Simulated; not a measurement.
**C₂H₆AlNO: density, localisation and related maps**

Input

```
crystal:
  periodic: [false, false, false]
  atoms:
    - { symbol: C, position_ang: [-0.5751, 1.9476, 0.8376] }
    - { symbol: O, position_ang: [-0.1449, 1.7463, -0.4708] }
    - { symbol: Al, position_ang: [0.1221, -0.0666, -0.7044] }
    - { symbol: C, position_ang: [1.128, -1.7356, -0.6563] }
    - { symbol: "N", position_ang: [-0.3316, -1.8944, -1.1434] }
    - { symbol: H, position_ang: [-0.7946, 3.0986, 0.9376] }
    - { symbol: H, position_ang: [-1.5717, 1.4853, 1.0001] }
    - { symbol: H, position_ang: [0.1587, 1.7073, 1.5903] }
    - { symbol: H, position_ang: [1.2294, -2.2045, 0.3794] }
    - { symbol: H, position_ang: [1.7898, -1.9366, -1.439] }
    - { symbol: H, position_ang: [-0.9449, -2.2043, -0.3105] }
basis:
  gaussian: { orbitals: def2-SVP }
hamiltonian:
  xc: hf
relax:
  f_tol: 0.02
  max_steps: 50
output:
  orbitals: {}
```

Launched as:

```sh
dft run input.yaml --threads 2 --pin off --max-ram 3072MiB --backend cpu --events-out ev --progress --plain --runs-dir out
```

The fields are those of the relaxed geometry.

All numbers below come from RHF/def2-SVP.

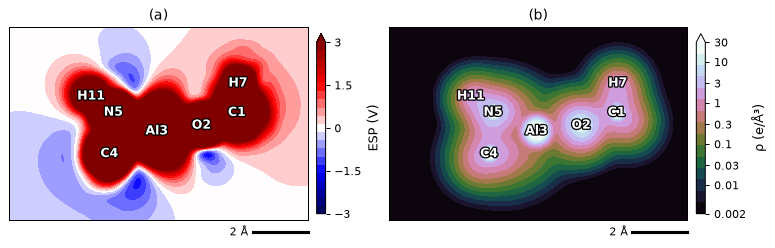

Figure 1. (a) electrostatic potential; (b) electron density on the plane of atoms C1, O2 and Al3.

> What does the map show?

The plane passes through C, O, Al, N and H nuclei. C–O (1.38 Å): ρ at the midpoint is about 2.2 e/Å³. C–N (1.52 Å): ρ at the midpoint is about 1.7 e/Å³. Al–O (1.65 Å): ρ at the midpoint is about 0.84 e/Å³. Al–N (1.71 Å): ρ at the midpoint is about 0.82 e/Å³. C–Al (1.91 Å): ρ is about 0.67 e/Å³ halfway. In this plane, outside the dense part of the molecule, the potential is most negative (−1.4 V) near C4.

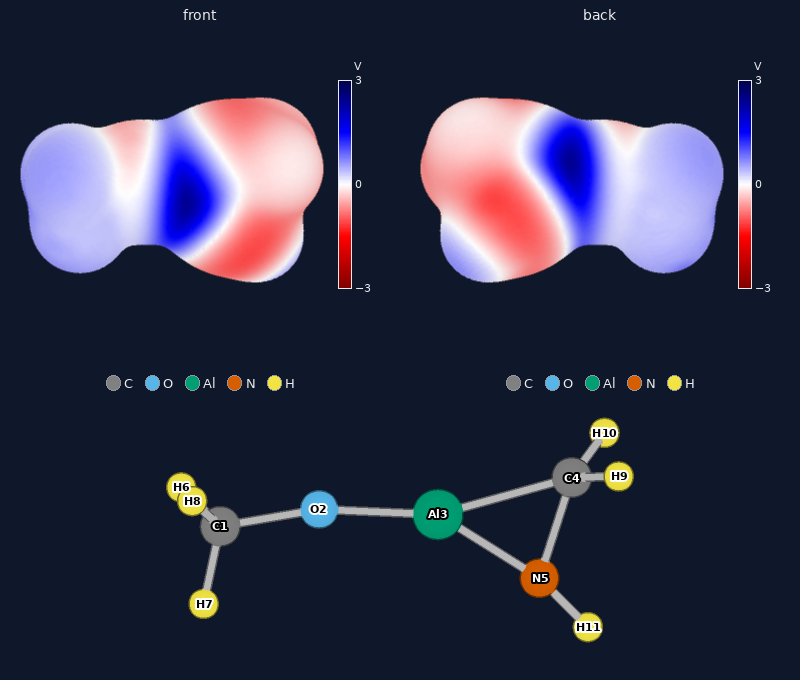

Figure 2. The molecular electrostatic potential painted on the density surface at 0.001 e/bohr³, seen from the front and from behind; red is negative and blue positive. The bare structure is drawn below in the same view.

> Which sites attract a positive test charge, and which a negative one?

A positive charge is drawn to the negative regions and a negative charge to the positive ones. The most negative region (about −1.1 V) lies over N5, the most positive (about +2.3 V) over Al3. N5 is a likely acceptor of a hydrogen bond.

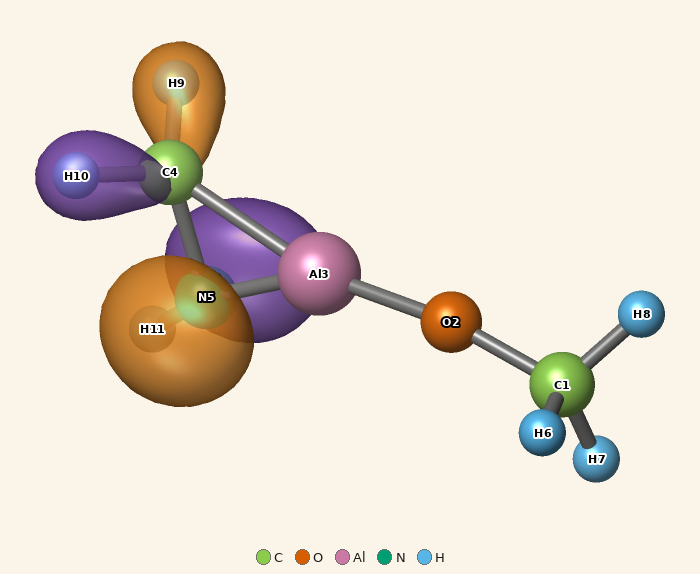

Figure 3. The HOMO at ±0.2 Å⁻³ᐟ² (orange and purple are the two phases), seen at an oblique angle.

> Describe this orbital and give its energy.

By Hirshfeld shares it lies mainly on N5 (about 60 %) and C4 (about 10 %). Its energy is −9.35 eV.

Time and hardware: the run behind this (11 atoms in its input) took 25 s of wall time on 2 threads of Arm Neoverse V1, with a peak memory of 0.19 GiB. The host was shared, and the program was a development build.
